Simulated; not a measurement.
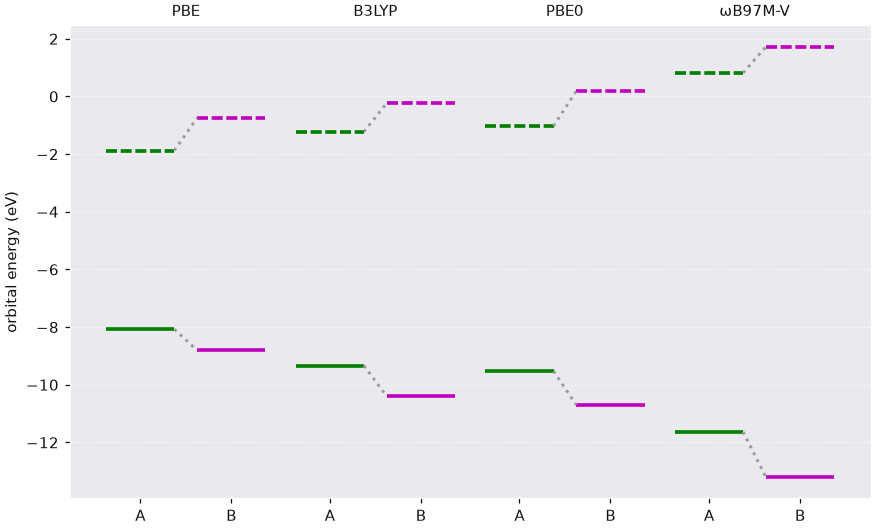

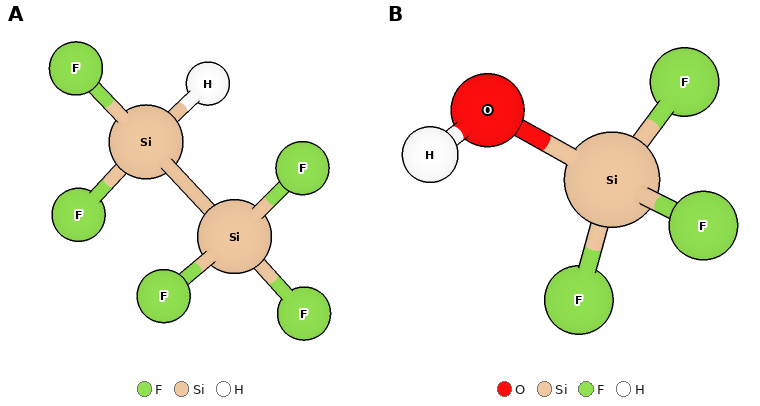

One change: A, Si₂HF₅ (SMILES F[SiH](F)[Si](F)(F)F), becomes B, SiHOF₃ (SMILES O[Si](F)(F)F). SiHF₂ (bound through Si) on Si is replaced by OH. HOMO (solid) and LUMO (dashed) computed in def2-TZVPP at PBE0-D4/def2-TZVP geometries, both minima by their frequencies, gas phase. Empty levels above zero depend strongly on the basis.

### What does the change do to HOMO and LUMO?

PBE: the HOMO falls by 0.74 eV, the LUMO rises by 1.13 eV, and the separation goes from 6.20 to 8.06 eV. B3LYP: the HOMO falls by 1.06 eV, the LUMO rises by 0.99 eV, and the separation goes from 8.11 to 10.17 eV. PBE0: the HOMO falls by 1.17 eV, the LUMO rises by 1.21 eV, and the separation goes from 8.50 to 10.88 eV. ωB97M-V: the HOMO falls by 1.56 eV, the LUMO rises by 0.90 eV, and the separation goes from 12.45 to 14.92 eV.

### Do the functionals agree on the effect?

They agree on the direction for both levels; the HOMO shift lies between −1.56 and −0.74 eV and the LUMO shift between 0.90 and 1.21 eV, while the separations themselves differ by up to 6.9 eV between functionals.
